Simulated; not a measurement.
# Ba (fcc type): how the settings move a single-point run

How sensitive is a single-point run of Ba (fcc type) to its settings? A reference run comes first, then two runs with altered input.

Computed with an electronic-structure code (reference: DFT, PBEsol, all-electron LAPW, scalar-relativistic, unless a step's input says otherwise).

**1. The structure to begin with**

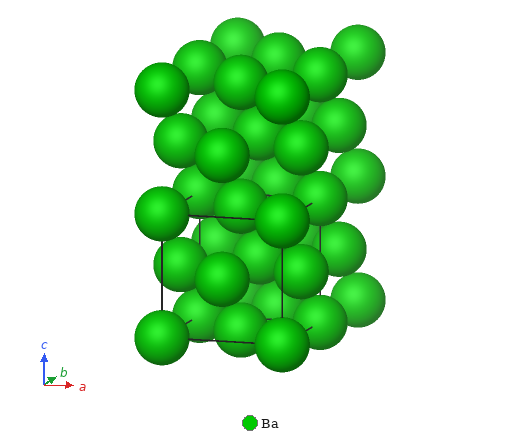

Start, viewed slightly off an axis; barium green. 1×2×2 cells are drawn. Atoms on the faces are drawn again on the opposite ones. The cell drawn here is the conventional one.

Coordinates:

```
Ba
1.0
     0.00000    2.27025    2.27025
     2.27025    0.00000    2.27025
     2.27025    2.27025    0.00000
Ba
1
Cartesian
  0.0000 0.0000 0.0000
```

**2. Reference**

input.yaml reads:

```yaml
crystal:
  lattice:
    - [0.0, 2.270252775, 2.270252775]
    - [2.270252775, 0.0, 2.270252775]
    - [2.270252775, 2.270252775, 0.0]
  atoms:
    - { symbol: Ba, position: [0.0, 0.0, 0.0] }
kpoints:
  mp_grid: { grid: [12, 12, 12] }
  band_path:
    path:
      - [0.0, 0.0, 0.0]
      - [0.5, 0.0, 0.5]
      - [0.625, 0.25, 0.625]
      - [0.375, 0.375, 0.75]
      - [0.0, 0.0, 0.0]
      - [0.5, 0.5, 0.5]
      - [0.5, 0.25, 0.75]
      - [0.5, 0.0, 0.5]
    npoints: 8
scf:
  occupations: { method: fermi_dirac, width: 0.08 }
hamiltonian:
  xc: pbesol
  pseudopotentials: { kind: all_electron, lapw: { basis_error: 0.001 } }
output:
  forces: true
  stress: true
  eigenvalues: true
  populations: true
  dos: { projected: true, de: 0.2, e_range: [-14, 8] }
```

Started as:

```console
dft run input.yaml --threads 1 --pin off --max-ram 2048MiB --backend cpu --events-out ev --progress --plain --runs-dir out
```

The main lines of its log:

```text
[...]
Basis set: ecut = 151.5108439355902 eV, 113 PW (Γ), exchange–correlation at level 2
[...]
k-points: 72 of 1728
[...]
SCF iter   1: F=—  HF=-221284.147452 eV  |F-HF|=—  |Δ(HF+E_count)|=         —  Δρ=7.82e-3  dr2=1.12e-2  ethr=3.97e-5  ⟨swp⟩=3.5  Hψ=9034  notcnv=0
preconditioner: auto → Kerker (q_TF=auto, 2.811 Å⁻¹)  [metal: Δε(μ)=0.024 eV  Ē_g=14.207 eV  σ=0.080 eV  W_gap=0.07  n_scr=14 (ndim 8)  ℏωp=21.7 eV  f_vac=0.000  D(μ)=0.92/eV (n_scr^D=8)]
SCF iter   2: F=—  HF=-221283.947770 eV  |F-HF|=—  |Δ(HF+E_count)|=   2.00e-1  Δρ=2.82e-3  dr2=1.68e-3  ethr=3.97e-5  ⟨swp⟩=3.0  Hψ=4656  notcnv=0
[...]
SCF iter   6: F=—  HF=-221283.936587 eV  |F-HF|=—  |Δ(HF+E_count)|=   1.37e-6  Δρ=4.77e-5  dr2=6.76e-7  ethr=4.53e-8  ⟨swp⟩=2.0  Hψ=4190  notcnv=0
SCF iter   7: F=-221283.936587 eV  HF=-221283.936587 eV  |F-HF|=8.35e-9  |Δ(HF+E_count)|=   9.37e-9  Δρ=1.57e-5  dr2=7.12e-8  ethr=2.41e-9  ⟨swp⟩=2.0  Hψ=4190  notcnv=0
[...]
SCF converged after 7 iterations
Free energy (F): -221283.936587 eV
[...]
E sigma→0 (E₀):  -221283.926818 eV
[...]
Fermi energy:    22.838708 eV
[...]
  P = ⅓ Tr σ = 27.6633 GPa (276.633 kbar)
[...]
```

Run time: 9.1 s. Hardware: 1 thread of Arm Neoverse V1, shared host; peak memory 0.25 GiB.

**3. Changed: occupations.method gaussian, occupations.width 0.025, accuracy medium**

Changes to input.yaml since step 2:

```diff
@@ -21,3 +21,3 @@
 scf:
-  occupations: { method: fermi_dirac, width: 0.08 }
+  occupations: { method: gaussian, width: 0.025 }
 hamiltonian:
@@ -30,2 +30,2 @@
   populations: true
-  dos: { projected: true, de: 0.2, e_range: [-14, 8] }
+accuracy: medium
```

Started as:

```console
dft run input.yaml --threads 1 --pin off --max-ram 2048MiB --backend cpu --events-out ev --progress --plain --runs-dir out
```

What it wrote:

```text
Ba: projections on atomic orbitals take those of the free atom 1s2 2s2 2p6 3s2 3p6 3d10 4s2 4p6 4d10 5s2 5p6 6s2, of charge +0.00 (hamiltonian.pseudopotentials.projection_atoms)
LAPW: plane waves up to 6.306 Å⁻¹, error target 1.0e-3 eV per atom; small_component_spin mean_spin; Ba in spheres of 1.605 Å, 28 of its electrons in bands, Dirac shells []
Engine: dft
Pseudopotentials: kind: all_electron
Pseudopotential: Ba, LAPW, valence charge 28, Koelling and Harmon's equation, gaussian nucleus
Functional definition: PBEsol
  exchange = pbesol_x
  correlation = pbesol_c
Crystal: 1 atoms, lattice volume = 23.402 Å³
Basis set: ecut = 151.5108439355902 eV, 113 PW (Γ), exchange–correlation at level 2
Bands: 18, of which v1, the nominal top of the filled ones, is band 14 counted from 1 (13 counted from 0)
Symmetry: 48 space group operations
Space group: Fm-3m (ITA 225), of the structure as read, at distance tolerance 2.9e-5 Å
k-points: 72 of 1728
Non-local potential: Ba, projectors of the file, none
Initial density: superposition of atomic densities (chi_scale 0.1, normalization cell)
Initial wavefunctions: plane waves of lowest kinetic energy (no species holds an atomic orbital)
Functional: x = pbesol(κ = 0.804, μ = 0.12345679012345678), c = pbesol(β = 0.046)
iter 1 solved again at ethr=3.95e-5 eV; its pass at ethr=1.00e-1 eV (dr2=1.11e-2 eV) is discarded
SCF iter   1: F=—  HF=-221284.137140 eV  |F-HF|=—  |Δ(HF+E_count)|=         —  Δρ=7.83e-3  dr2=1.11e-2  ethr=3.95e-5  ⟨swp⟩=3.5  Hψ=9036  notcnv=0
preconditioner: auto → Kerker (q_TF=auto, 2.811 Å⁻¹)  [metal: Δε(μ)=0.024 eV  Ē_g=14.207 eV  σ=0.025 eV  W_gap=0.50  n_scr=14 (ndim 8)  ℏωp=21.7 eV  f_vac=0.000  D(μ)=1.86/eV (n_scr^D=14)]
SCF iter   2: F=—  HF=-221283.937713 eV  |F-HF|=—  |Δ(HF+E_count)|=   1.99e-1  Δρ=2.87e-3  dr2=1.71e-3  ethr=3.95e-5  ⟨swp⟩=3.4  Hψ=4799  notcnv=0
preconditioner: auto → none  [insulator: Δε(μ)=0.032 eV  Ē_g=14.250 eV  σ=0.025 eV  W_gap=0.60  n_scr=14 (ndim 8)  ℏωp=21.7 eV  f_vac=0.000  D(μ)=1.52/eV (n_scr^D=14)  ε∞_Penn≈3.3]
SCF iter   3: F=—  HF=-221283.926737 eV  |F-HF|=—  |Δ(HF+E_count)|=   1.10e-2  Δρ=9.00e-4  dr2=1.74e-4  ethr=6.12e-6  ⟨swp⟩=2.7  Hψ=4525  notcnv=0
iter 4 solved again at ethr=3.00e-8 eV; its pass at ethr=6.21e-7 eV (dr2=8.39e-6 eV) is discarded
SCF iter   4: F=—  HF=-221283.926571 eV  |F-HF|=—  |Δ(HF+E_count)|=   1.66e-4  Δρ=2.11e-4  dr2=8.39e-6  ethr=3.00e-8  ⟨swp⟩=2.0  Hψ=6770  notcnv=0
SCF iter   5: F=-221283.926579 eV  HF=-221283.926579 eV  |F-HF|=3.49e-8  |Δ(HF+E_count)|=   8.65e-6  Δρ=1.07e-5  dr2=1.06e-8  ethr=3.00e-8  ⟨swp⟩=2.5  Hψ=4210  notcnv=0
SCF 1 converged in 5 iterations: F = -221283.926579 eV  dr2 = 1.06e-8
NSCF: frozen V_eff on 57 k-points
SCF converged after 5 iterations
Free energy (F): -221283.926579 eV
Harris-Foulkes:  -221283.926579 eV  (|F-HF|=3.49e-8)
Internal energy: -221283.926134 eV  (E = F + TS)
E sigma→0 (E₀):  -221283.926357 eV
Entropy (-TS):   -0.000445 eV (-0.445 meV/atom)
Fermi energy:    22.832122 eV
--- Per-component energies (eV) ---
  E_band       = -1852.491062
  E_kinetic    = 235774.692995
  E_xc         = -5312.450179
  E_electrostatic = -451746.168951  (all electrons and nuclei)
  E_smearing   = -0.000445  (= −TS)
  E_closure    = 0.000000  (closes the sum)
  E_atoms      = -221283.258438  (free atoms, spherical and without spin; not in F)
  Σ components = -221283.926579   (vs F -221283.926579, Δ=0.00e0)
  Basis errors (estimates in eV, not in F): energy 2.5e-4 per atom: plane waves 2.4e-4 (1.7e-4 summed), levels above the bands 0.0e0, relativity 4.2e-9, radial functions 1.1e-5, core shells 5.8e-13; eigenvalues (radial functions only) 2.2e-6; not estimated: angular momenta, meshes, grids; target (lapw.basis_error) 1.0e-3; muffin-tin radii Ba 1.605 Å
--- Forces (eV/Å), atoms counted from 1 ---
  atom   1  Ba     0.00000000    -0.00000000     0.00000000
  max |Σ_I F_I| component: 9.04e-32 eV/Å
--- Stress (GPa, compression-positive) ---
       27.725241      -0.000000      -0.000000
       -0.000000      27.725241      -0.000000
       -0.000000      -0.000000      27.725241
  P = ⅓ Tr σ = 27.7252 GPa (277.252 kbar)
--- Band table (eV; the first three rows and the last of 72) ---
  k-point 0: bands = ["-214.2916", "-151.5145", "-151.5145", "-151.5145", "-60.4532", "-60.4532", "-60.4532", "-60.4491", "-60.4491", "-6.5566", "12.0022", "12.0022", "12.0022", "22.4905", "25.4044", "25.4044", "25.4044", "26.5163"]
  k-point 1: bands = ["-214.2916", "-151.5145", "-151.5145", "-151.5145", "-60.4531", "-60.4531", "-60.4531", "-60.4491", "-60.4491", "-6.4760", "11.4731", "11.9449", "11.9449", "22.9145", "24.7379", "25.5524", "25.5524", "27.4993"]
  k-point 2: bands = ["-214.2916", "-151.5145", "-151.5145", "-151.5145", "-60.4529", "-60.4528", "-60.4528", "-60.4490", "-60.4490", "-6.2458", "10.2089", "11.7936", "11.7936", "23.0165", "25.0980", "25.8209", "25.8209", "27.9663"]
  k-point 71: bands = ["-214.2916", "-151.5145", "-151.5145", "-151.5145", "-60.4519", "-60.4519", "-60.4496", "-60.4494", "-60.4481", "-4.5598", "7.9096", "7.9096", "9.3709", "22.5480", "25.0516", "25.0516", "26.5798", "30.3513"]
--- Löwdin populations: 1 site ---
  site symbol       q [e]
     0     Ba     54.5585
  spilling = 0.025740 (of n_electrons = 56.000000)
```

It took 7.5 s on 1 thread of Arm Neoverse V1, shared host; peak memory 0.25 GiB.

Changing the smearing hardly moves the energy: +0.5 meV/atom.

**4. Changed: lower_state_search standard, accuracy low**

Changes to input.yaml since step 2:

```diff
@@ -22,2 +22,3 @@
   occupations: { method: fermi_dirac, width: 0.08 }
+  lower_state_search: standard
 hamiltonian:
@@ -30,2 +31,2 @@
   populations: true
-  dos: { projected: true, de: 0.2, e_range: [-14, 8] }
+accuracy: low
```

Started as:

```console
dft run input.yaml --threads 1 --pin off --max-ram 2048MiB --backend cpu --events-out ev --progress --plain --runs-dir out
```

What it wrote:

```text
Ba: projections on atomic orbitals take those of the free atom 1s2 2s2 2p6 3s2 3p6 3d10 4s2 4p6 4d10 5s2 5p6 6s2, of charge +0.00 (hamiltonian.pseudopotentials.projection_atoms)
LAPW: plane waves up to 6.306 Å⁻¹, error target 1.0e-3 eV per atom; small_component_spin mean_spin; Ba in spheres of 1.605 Å, 28 of its electrons in bands, Dirac shells []
[... 6 set-up lines as earlier in the session ...]
Crystal: 1 atoms, lattice volume = 23.402 Å³
Basis set: ecut = 151.5108439355902 eV, 113 PW (Γ), exchange–correlation at level 2
Bands: 18, of which v1, the nominal top of the filled ones, is band 14 counted from 1 (13 counted from 0)
[... 2 set-up lines as earlier in the session ...]
k-points: 72 of 1728
[... 4 set-up lines as earlier in the session ...]
iter 1 solved again at ethr=3.97e-5 eV; its pass at ethr=1.00e-1 eV (dr2=1.11e-2 eV) is discarded
SCF iter   1: F=—  HF=-221284.147452 eV  |F-HF|=—  |Δ(HF+E_count)|=         —  Δρ=7.82e-3  dr2=1.12e-2  ethr=3.97e-5  ⟨swp⟩=3.5  Hψ=9034  notcnv=0
preconditioner: auto → Kerker (q_TF=auto, 2.811 Å⁻¹)  [metal: Δε(μ)=0.024 eV  Ē_g=14.207 eV  σ=0.080 eV  W_gap=0.07  n_scr=14 (ndim 8)  ℏωp=21.7 eV  f_vac=0.000  D(μ)=0.92/eV (n_scr^D=8)]
SCF iter   2: F=—  HF=-221283.947770 eV  |F-HF|=—  |Δ(HF+E_count)|=   2.00e-1  Δρ=2.82e-3  dr2=1.68e-3  ethr=3.97e-5  ⟨swp⟩=3.0  Hψ=4656  notcnv=0
SCF iter   3: F=—  HF=-221283.936777 eV  |F-HF|=—  |Δ(HF+E_count)|=   1.10e-2  Δρ=1.39e-3  dr2=4.50e-4  ethr=6.00e-6  ⟨swp⟩=2.7  Hψ=4305  notcnv=0
SCF iter   4: F=—  HF=-221283.936563 eV  |F-HF|=—  |Δ(HF+E_count)|=   2.14e-4  Δρ=7.61e-4  dr2=1.45e-4  ethr=1.61e-6  ⟨swp⟩=2.0  Hψ=4190  notcnv=0
iter 5 solved again at ethr=4.53e-8 eV; its pass at ethr=5.16e-7 eV (dr2=1.27e-5 eV) is discarded
SCF iter   5: F=—  HF=-221283.936585 eV  |F-HF|=—  |Δ(HF+E_count)|=   2.21e-5  Δρ=2.03e-4  dr2=1.27e-5  ethr=4.53e-8  ⟨swp⟩=2.0  Hψ=6802  notcnv=0
SCF iter   6: F=—  HF=-221283.936587 eV  |F-HF|=—  |Δ(HF+E_count)|=   1.37e-6  Δρ=4.77e-5  dr2=6.76e-7  ethr=4.53e-8  ⟨swp⟩=2.0  Hψ=4190  notcnv=0
SCF iter   7: F=-221283.936587 eV  HF=-221283.936587 eV  |F-HF|=8.35e-9  |Δ(HF+E_count)|=   9.37e-9  Δρ=1.57e-5  dr2=7.12e-8  ethr=2.41e-9  ⟨swp⟩=2.0  Hψ=4190  notcnv=0
SCF 1 converged in 7 iterations: F = -221283.936587 eV  dr2 = 7.12e-8
NSCF: frozen V_eff on 57 k-points
SCF converged after 7 iterations
Free energy (F): -221283.936587 eV
Harris-Foulkes:  -221283.936587 eV  (|F-HF|=8.35e-9)
Internal energy: -221283.917049 eV  (E = F + TS)
E sigma→0 (E₀):  -221283.926818 eV
Entropy (-TS):   -0.019538 eV (-19.538 meV/atom)
Fermi energy:    22.838708 eV
--- Per-component energies (eV) ---
  E_band       = -1852.508476
  E_kinetic    = 235774.641636
  E_xc         = -5312.447371
  E_electrostatic = -451746.111315  (all electrons and nuclei)
  E_smearing   = -0.019538  (= −TS)
  E_closure    = 0.000000  (closes the sum)
  E_atoms      = -221283.258438  (free atoms, spherical and without spin; not in F)
  Σ components = -221283.936587   (vs F -221283.936587, Δ=0.00e0)
  Basis errors (estimates in eV, not in F): energy 2.5e-4 per atom: plane waves 2.4e-4 (1.7e-4 summed), levels above the bands 2.0e-28, relativity 4.2e-9, radial functions 1.1e-5, core shells 6.2e-13; eigenvalues (radial functions only) 2.2e-6; not estimated: angular momenta, meshes, grids; target (lapw.basis_error) 1.0e-3; muffin-tin radii Ba 1.605 Å
--- Forces (eV/Å), atoms counted from 1 ---
  atom   1  Ba     0.00000000    -0.00000000     0.00000000
  max |Σ_I F_I| component: 2.38e-31 eV/Å
--- Stress (GPa, compression-positive) ---
       27.663341      -0.000000      -0.000000
       -0.000000      27.663341      -0.000000
       -0.000000      -0.000000      27.663341
  P = ⅓ Tr σ = 27.6633 GPa (276.633 kbar)
--- Band table (eV; the first three rows and the last of 72) ---
  k-point 0: bands = ["-214.2928", "-151.5156", "-151.5156", "-151.5156", "-60.4544", "-60.4544", "-60.4544", "-60.4502", "-60.4502", "-6.5574", "12.0015", "12.0015", "12.0015", "22.4906", "25.4038", "25.4038", "25.4038", "26.5155"]
  k-point 1: bands = ["-214.2928", "-151.5156", "-151.5156", "-151.5156", "-60.4543", "-60.4543", "-60.4543", "-60.4502", "-60.4502", "-6.4767", "11.4724", "11.9442", "11.9442", "22.9146", "24.7373", "25.5518", "25.5518", "27.4985"]
  k-point 2: bands = ["-214.2928", "-151.5156", "-151.5156", "-151.5156", "-60.4542", "-60.4540", "-60.4540", "-60.4501", "-60.4501", "-6.2465", "10.2083", "11.7929", "11.7929", "23.0162", "25.0978", "25.8204", "25.8204", "27.9660"]
  k-point 71: bands = ["-214.2928", "-151.5157", "-151.5157", "-151.5157", "-60.4531", "-60.4531", "-60.4508", "-60.4504", "-60.4492", "-4.5606", "7.9090", "7.9090", "9.3704", "22.5484", "25.0511", "25.0511", "26.5796", "30.3505"]
--- Löwdin populations: 1 site ---
  site symbol       q [e]
     0     Ba     54.5536
  spilling = 0.025828 (of n_electrons = 56.000000)
```

Wall time 8.2 s (1 thread of Arm Neoverse V1, shared host); peak memory 0.25 GiB.

The changed input (search for lower states) leaves the energy the same to the digits printed.

**5. Side by side**

```tsv
run	ending	energy change	pressure (GPa)	gap (eV)	force (eV/Å)	cycles	time
reference	converged	0	27.7	0.00	0.00	7	9.1 s
1: occupations.method gaussian, occupations.width 0.025, accuracy medium	converged	+0.5 meV/atom (σ→0)	27.7	0.00	0.00	5	7.5 s
2: lower_state_search standard, accuracy low	converged	0.0 meV/atom	27.7	0.00	0.00	7	8.2 s
```

Times don't compare one to one where runs were asked for different outputs or read a saved state (see the inputs); cycles may leave out searches for a lower state.

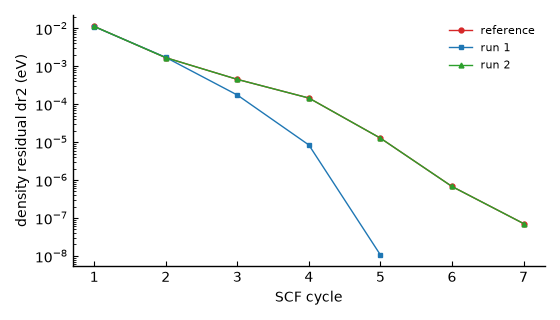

Residual by cycle in the longest SCF loop of each run; runs are numbered as in the table.

What this shows: The structure is not at rest: the sound run finds 28 GPa, so these are no properties of the relaxed crystal. 
